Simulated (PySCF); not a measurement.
# C$_{4}$H$_{7}$AlOSi: what the fields show

The calculation's input:

```
{"job": {"kind": "nmr", "xc": "PBE0", "basis": "pcSseg-1"}, "charge": 0, "multiplicity": 1}
C      2.450870    -0.705681     1.464534
C      1.555489    -0.167444     0.869291
C      0.525761     0.507194     0.175330
C      0.455280     1.811704    -0.133787
Al    -1.308166     1.849793    -1.092210
O     -0.567982    -0.219104    -0.263643
Si    -0.823089    -1.831902    -0.061923
H      3.235746    -1.169347     1.984629
H      1.269831     2.461625     0.168980
H     -2.429042     0.854637    -1.483806
H     -1.677422     3.258888    -1.588541
H      0.270123    -2.559941    -0.710838
H     -2.108636    -1.968783    -0.724038
H     -0.849442    -2.122112     1.373857
```

Command:

```sh
OMP_NUM_THREADS=1 python probes_run.py task.json out
```

Geometry: GFN2-xTB.

These are results of PBE0/pcSseg-1, SCF density, gas phase, non-relativistic in PySCF 2.14.0, not measurements.

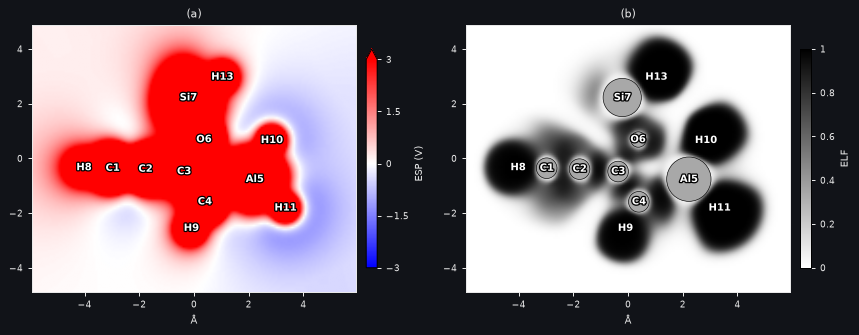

Figure 1. (a) electrostatic potential; (b) ELF on the plane of atoms C3, C4 and H9. Grey discs cover the atomic cores in the ELF map.

Question: Interpret the plot.

Answer:
- The plane passes through C, Al, O, Si and H nuclei.
- C–C (1.20 Å): the ELF peaks at about 0.85 between the atoms: a multiple bond.
- C–O (1.38 Å): the ELF peaks at about 0.90 between the atoms, as expected for a polar covalent bond.
- Si–O (1.65 Å): the ELF peaks at about 0.90 between the atoms (a shared but strongly polarised pair).
- C–Al (2.01 Å): the ELF peaks at about 0.95 between the atoms; a polar covalent bond.
- C–H (1.05 Å): the ELF climbs to about 1 towards the hydrogen, as it does in any bond to H; an ordinary covalent bond to hydrogen.
- In this plane, outside the dense part of the molecule, the potential is most negative (−1.1 V) near H11.

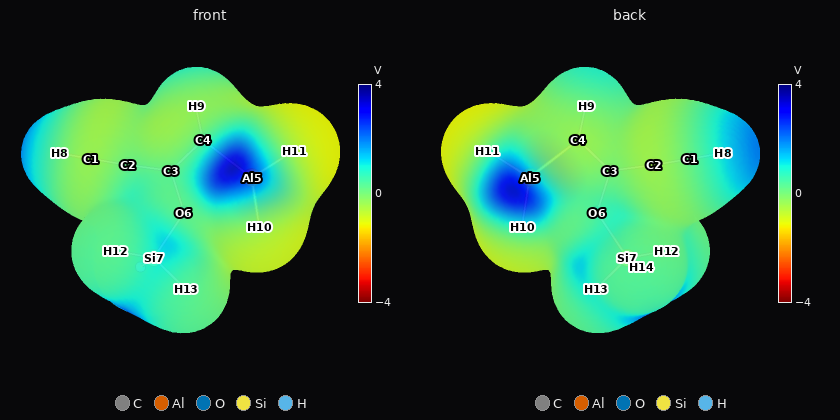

Figure 2. The molecular electrostatic potential painted on the density surface at 0.002 e/bohr³, seen from the front and from behind; red is negative and blue positive.

Question: Where is the surface potential most negative and most positive?

Answer: The most negative region (about −1.1 V, or −25 kcal/mol for a unit charge) lies over H11, the most positive (about +3.1 V, or +71 kcal/mol for a unit charge) over Al5.

Question: How polar is the molecule by this calculation?

Answer: Its dipole moment is 3.55 D.

Time and hardware: the PBE0/pcSseg-1 NMR shielding run behind this (14 atoms in its input) took 81 s (wall time) on one thread of Intel Xeon at 2.5 GHz, with a peak memory of 0.75 GiB. The host was shared, so the time is rough.
